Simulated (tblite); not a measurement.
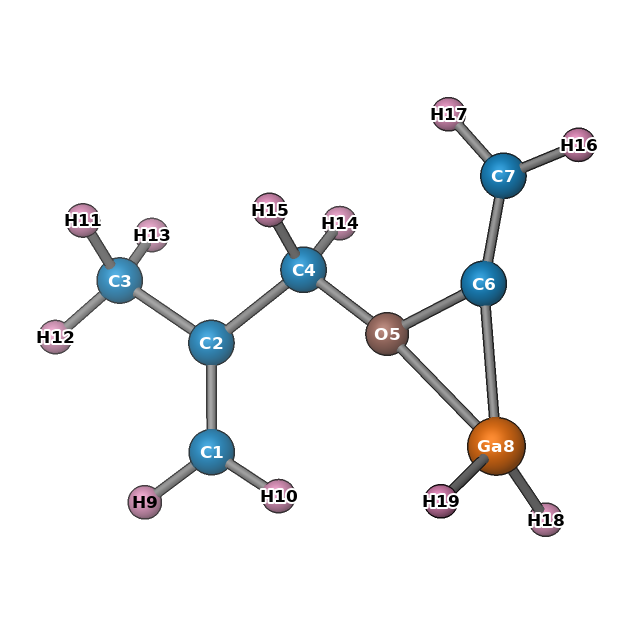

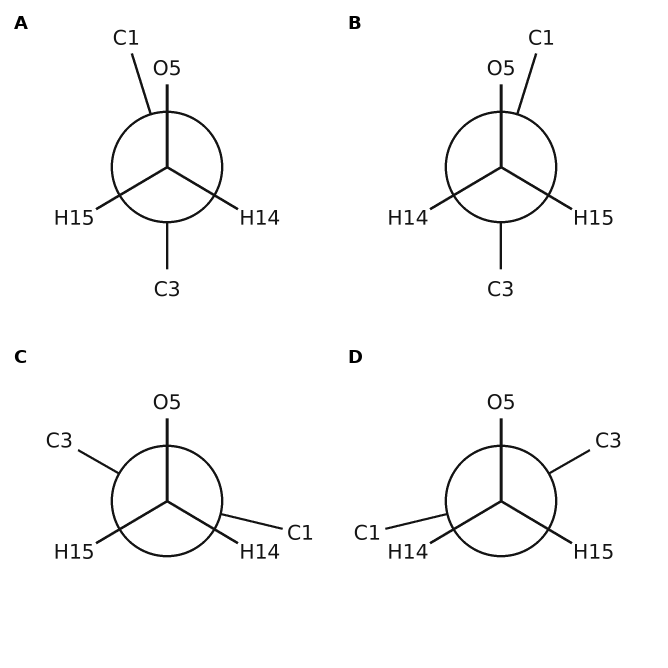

Distant atoms are faded towards the background colour. Bonds that would overlap in a projection are set slightly apart. Computed geometry: GFN2-xTB optimisation. A GFN2-xTB frequency run at this geometry shows a minimum.

**Which Newman projection shows the view along C4–C2, with C4 in front?**

B. The torsion angle O5–C4–C2–C3 is 180°, antiperiplanar (anti).

The GFN2-xTB harmonic vibrations run behind this (19 atoms in its input) took 1.2 s on one thread of Arm Neoverse N1, with a peak memory of 0.18 GiB. The host was shared with other jobs, which can slow a run.
